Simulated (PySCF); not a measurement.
# NMR shielding calculation of C₃H₃₈Si₂₉

C₃H₃₈Si₂₉, computed with GIAO KT3/pcSseg-1 NMR shielding, non-relativistic, gas phase (PySCF 2.14.0).

The geometry comes from this level: GFN2-xTB. Figures and captions count atoms from 1; the log counts them from 0 in places.

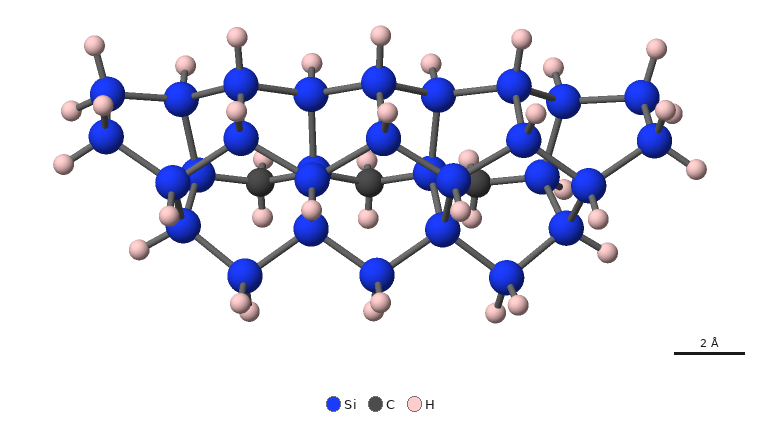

Fig. 1: The structure (ball-and-stick view, seen on its broad side).

The input:
```
{"job": {"kind": "nmr", "xc": "KT3", "basis": "pcSseg-1", "pop": false}, "charge": 0, "multiplicity": 1}
Si    -3.785597    -2.503893    -2.047288
Si    -1.688885    -0.946033     0.900514
Si    -1.904345    -1.237523    -1.455974
Si    -4.980908    -1.448556     1.445681
Si    -5.540448    -1.611093    -0.829635
Si    -2.044367     1.032560    -2.164019
Si    -6.017427     0.537153    -1.686498
Si    -3.954095     2.059107     1.067454
Si    -4.092165     1.851737    -1.287852
Si    -1.844471     1.283246     1.676584
Si    -7.731719     1.283466     1.621172
Si    -7.936794     1.425644    -0.689091
Si    -5.536103     0.714788     2.175107
Si     3.789034    -2.491008    -2.057430
Si     0.001629    -2.227901    -2.346074
Si     4.983509    -1.447926     1.435866
Si     5.544774    -1.597696    -0.840276
Si     1.690843    -0.946628     0.898123
Si     1.906095    -1.231833    -1.459588
Si     6.018059     0.556241    -1.687953
Si     2.044375     1.038575    -2.164546
Si     7.732420     1.280545     1.624364
Si     7.931663     1.453411    -0.684834
Si     3.952482     2.060393     1.071605
Si     4.087728     1.861448    -1.284252
Si     5.535729     0.712918     2.175314
Si     0.001026     2.374120     0.766674
Si    -0.000711     2.098679    -1.577258
Si     1.844246     1.280364     1.677749
C      3.136251    -1.914019     1.733502
H      3.026667    -2.969165     1.470026
H      2.973354    -1.875855     2.813013
C      0.001478    -1.710520     1.462500
H      0.001820    -1.725512     2.555435
H      0.000143    -2.763113     1.165343
C     -3.132836    -1.910715     1.744061
H     -3.022889    -2.967482     1.486883
H     -2.969789    -1.863831     2.823317
H     -4.020028    -2.423113    -3.496699
H     -3.559599    -3.939603    -1.810312
H     -5.719296    -2.465466     2.226271
H     -6.774965    -2.418087    -0.920506
H     -2.152418     1.022234    -3.641033
H     -6.206075     0.405103    -3.146386
H     -4.118000     3.480042     1.424202
H     -4.336337     3.202209    -1.833841
H     -1.724942     1.315053     3.151532
H     -8.128468     2.544221     2.263443
H     -8.697403     0.315197     2.160550
H     -8.149694     2.819435    -1.105389
H     -9.155478     0.751326    -1.159204
H     -5.322629     0.855751     3.630477
H      4.021149    -2.408449    -3.507184
H      3.569455    -3.927759    -1.820532
H     -0.001571    -2.130022    -3.814252
H      0.003756    -3.681191    -2.096418
H      5.721860    -2.469851     2.210852
H      6.781243    -2.401281    -0.933997
H      6.210531     0.430557    -3.148034
H      2.155283     1.031056    -3.641251
H      8.137750     2.529480     2.284000
H      8.694034     0.297573     2.145309
H      8.121208     2.856292    -1.082783
H      9.159712     0.803493    -1.166344
H      4.116911     3.479787     1.434521
H      4.328786     3.214849    -1.824378
H      5.321372     0.846440     3.631410
H      0.001214     3.810314     1.095561
H     -0.003906     3.453718    -2.171947
H      1.721480     1.310455     3.151745
```

The first line tells a small driver script what to run in PySCF; the rest is the geometry in Å.

Launch command:
```bash
OMP_NUM_THREADS=4 python <driver script> task.json out
```

Output:
```
start: PBE on a coarse grid of 69353 points
cycle   1  E = -8527.7720759241  dE =  2.264e+00  |g| = 8.593e-01  |ddm| = 9.065e+00
cycle   2  E = -8527.3017493584  dE =  4.703e-01  |g| = 1.470e+00  |ddm| = 2.971e+00
cycle   3  E = -8527.9226577090  dE = -6.209e-01  |g| = 3.158e-01  |ddm| = 2.802e+00
cycle   4  E = -8527.9551106030  dE = -3.245e-02  |g| = 1.421e-01  |ddm| = 1.140e+00
cycle   5  E = -8527.9629926517  dE = -7.882e-03  |g| = 3.846e-02  |ddm| = 4.391e-01
cycle   6  E = -8527.9634371014  dE = -4.444e-04  |g| = 2.157e-02  |ddm| = 1.370e-01
cycle   7  E = -8527.9635974454  dE = -1.603e-04  |g| = 5.468e-03  |ddm| = 6.020e-02
final grid: 519116 points
cycle   8  E = -8601.9004795960  dE = -1.630e-01  |g| = 6.477e-01  |ddm| = 1.941e+00
cycle   9  E = -8601.9168026122  dE = -1.632e-02  |g| = 3.015e-01  |ddm| = 9.093e-01
cycle  10  E = -8601.9221414322  dE = -5.339e-03  |g| = 4.195e-02  |ddm| = 3.517e-01
cycle  11  E = -8601.9227676486  dE = -6.262e-04  |g| = 1.138e-02  |ddm| = 1.024e-01
cycle  12  E = -8601.9228047633  dE = -3.711e-05  |g| = 3.486e-03  |ddm| = 3.287e-02
cycle  13  E = -8601.9228098666  dE = -5.103e-06  |g| = 1.414e-03  |ddm| = 1.223e-02
cycle  14  E = -8601.9228105951  dE = -7.285e-07  |g| = 5.417e-04  |ddm| = 4.476e-03
cycle  15  E = -8601.9228107221  dE = -1.270e-07  |g| = 1.923e-04  |ddm| = 1.561e-03
cycle  16  E = -8601.9228099804  dE =  7.418e-07  |g| = 4.310e-05  |ddm| = 6.090e-04
converged SCF energy = -8601.9228099804

GIAO shielding tensors (ppm)
atom      isotropic    diamagn.    paramagn.     s11        s22        s33       span
  0 Si     470.356     883.657    -413.301    428.624    485.279    497.166     68.542
  1 Si     390.946     880.312    -489.365    352.205    393.679    426.954     74.749
  2 Si     493.262     882.409    -389.147    465.323    495.283    519.179     53.856
  3 Si     432.527     879.965    -447.439    393.529    423.521    480.530     87.001
  4 Si     487.249     883.756    -396.507    473.547    488.675    499.527     25.980
  5 Si     470.303     880.507    -410.204    436.722    476.287    497.901     61.179
  6 Si     482.528     884.405    -401.877    463.086    481.426    503.071     39.985
  7 Si     485.009     884.177    -399.168    470.004    482.875    502.148     32.144
  8 Si     471.232     882.603    -411.372    434.292    476.270    503.133     68.841
  9 Si     486.590     882.691    -396.101    468.937    479.665    511.169     42.232
 10 Si     477.251     883.628    -406.376    456.710    475.560    499.484     42.774
 11 Si     475.309     883.936    -408.627    449.895    478.589    497.443     47.548
 12 Si     494.384     883.976    -389.592    476.845    490.561    515.746     38.901
 13 Si     470.383     883.643    -413.260    428.947    485.392    496.811     67.865
 14 Si     464.820     883.899    -419.079    425.628    478.985    489.849     64.221
 15 Si     432.419     879.949    -447.530    393.247    423.599    480.410     87.162
 16 Si     486.999     883.765    -396.766    473.732    487.768    499.498     25.766
 17 Si     391.178     880.309    -489.131    352.521    394.016    426.997     74.476
 18 Si     493.443     882.411    -388.969    465.639    496.068    518.621     52.982
 19 Si     482.453     884.421    -401.968    463.112    481.341    502.907     39.795
 20 Si     470.599     880.526    -409.927    437.439    476.310    498.047     60.609
 21 Si     477.029     883.637    -406.608    456.880    475.038    499.170     42.289
 22 Si     475.128     883.953    -408.825    449.799    478.470    497.114     47.316
 23 Si     485.169     884.180    -399.012    469.734    483.005    502.768     33.034
 24 Si     471.321     882.588    -411.268    434.698    476.187    503.077     68.378
 25 Si     494.336     883.966    -389.630    476.768    490.397    515.844     39.076
 26 Si     483.145     882.777    -399.632    471.483    485.297    492.656     21.173
 27 Si     472.348     881.245    -408.896    434.133    478.115    504.798     70.665
 28 Si     486.865     882.692    -395.828    469.442    479.893    511.259     41.818
 29 C      179.894     256.042     -76.147    174.206    176.572    188.905     14.698
 30 H       31.248      32.589      -1.341     26.152     30.347     37.245     11.094
 31 H       31.087      32.432      -1.345     25.799     30.608     36.853     11.054
 32 C      169.832     256.167     -86.335    155.986    175.606    177.904     21.918
 33 H       31.105      34.408      -3.303     25.649     31.850     35.816     10.167
 34 H       31.117      34.428      -3.311     26.523     31.471     35.357      8.834
 35 C      179.842     256.010     -76.168    174.153    176.326    189.047     14.894
 36 H       31.246      32.565      -1.319     26.131     30.349     37.258     11.127
 37 H       31.082      32.434      -1.352     25.812     30.606     36.828     11.016
 38 H       28.059      31.413      -3.355     24.519     25.731     33.926      9.407
 39 H       27.916      30.936      -3.021     23.759     25.873     34.116     10.358
 40 H       26.998      28.687      -1.690     22.292     24.729     33.972     11.680
 41 H       28.011      32.797      -4.785     23.244     24.958     35.832     12.588
 42 H       27.765      32.376      -4.611     23.546     26.366     33.384      9.838
 43 H       28.103      31.672      -3.569     23.353     26.398     34.559     11.206
 44 H       27.768      33.287      -5.520     22.885     26.014     34.405     11.520
 45 H       27.556      32.521      -4.965     22.615     25.951     34.101     11.486
 46 H       28.380      33.773      -5.393     23.370     28.299     33.472     10.102
 47 H       28.099      28.138      -0.039     24.092     25.121     35.084     10.992
 48 H       28.130      28.284      -0.154     24.093     25.220     35.077     10.984
 49 H       28.090      28.659      -0.569     24.110     25.579     34.581     10.471
 50 H       28.136      28.286      -0.151     23.954     24.969     35.485     11.530
 51 H       28.275      31.071      -2.796     23.156     26.825     34.844     11.688
 52 H       28.057      31.396      -3.339     24.509     25.727     33.934      9.426
 53 H       27.915      30.930      -3.014     23.763     25.869     34.113     10.350
 54 H       27.993      32.673      -4.680     23.902     26.769     33.306      9.404
 55 H       27.983      33.049      -5.066     23.468     27.045     33.436      9.968
 56 H       26.991      28.671      -1.680     22.281     24.728     33.965     11.684
 57 H       28.005      32.795      -4.790     23.241     24.953     35.820     12.579
 58 H       28.096      31.681      -3.585     23.340     26.391     34.557     11.217
 59 H       27.766      32.386      -4.620     23.541     26.362     33.396      9.855
 60 H       28.096      28.115      -0.019     24.079     25.103     35.106     11.028
 61 H       28.126      28.304      -0.178     24.095     25.245     35.037     10.941
 62 H       28.086      28.704      -0.618     24.107     25.629     34.524     10.416
 63 H       28.126      28.277      -0.151     23.940     24.941     35.496     11.556
 64 H       27.769      33.270      -5.501     22.885     26.011     34.411     11.526
 65 H       27.557      32.507      -4.950     22.616     25.956     34.099     11.483
 66 H       28.272      31.062      -2.790     23.149     26.829     34.838     11.690
 67 H       27.798      33.154      -5.356     22.702     26.230     34.461     11.758
 68 H       27.438      31.941      -4.504     22.505     26.064     33.745     11.240
 69 H       28.392      33.773      -5.381     23.378     28.307     33.489     10.112
```

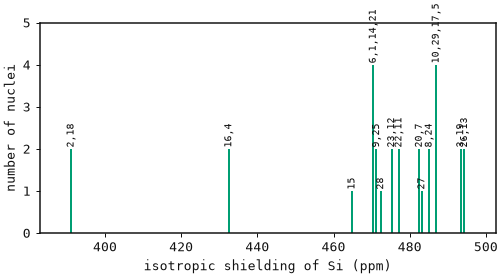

Fig. 2: Isotropic shieldings of the silicon nuclei in this fixed geometry, labelled by atom number; shielding grows to the right, so chemical shift grows to the left. The least shielded is Si2 (390.9 ppm), the most shielded Si13 (494.4 ppm).

Results in brief:

| quantity | value |
| --- | --- |
| outcome | converged |
| total energy | −8601.922810 hartree |
| HOMO | −5.95 eV |
| LUMO | −2.88 eV |
| dipole moment | 1.69 D |
| isotropic shielding, Si | 390.9 to 494.4 ppm |
| isotropic shielding, C | 169.8 to 179.9 ppm |
| isotropic shielding, H | 27.0 to 31.2 ppm |
| hardware | 4 CPU threads, shared host |
| wall time | 2.1 min (CPU time 7 min) |
| peak memory | 2.4 GiB |

Hardware: 4 threads of Arm Neoverse N1. The machine was shared with other jobs.
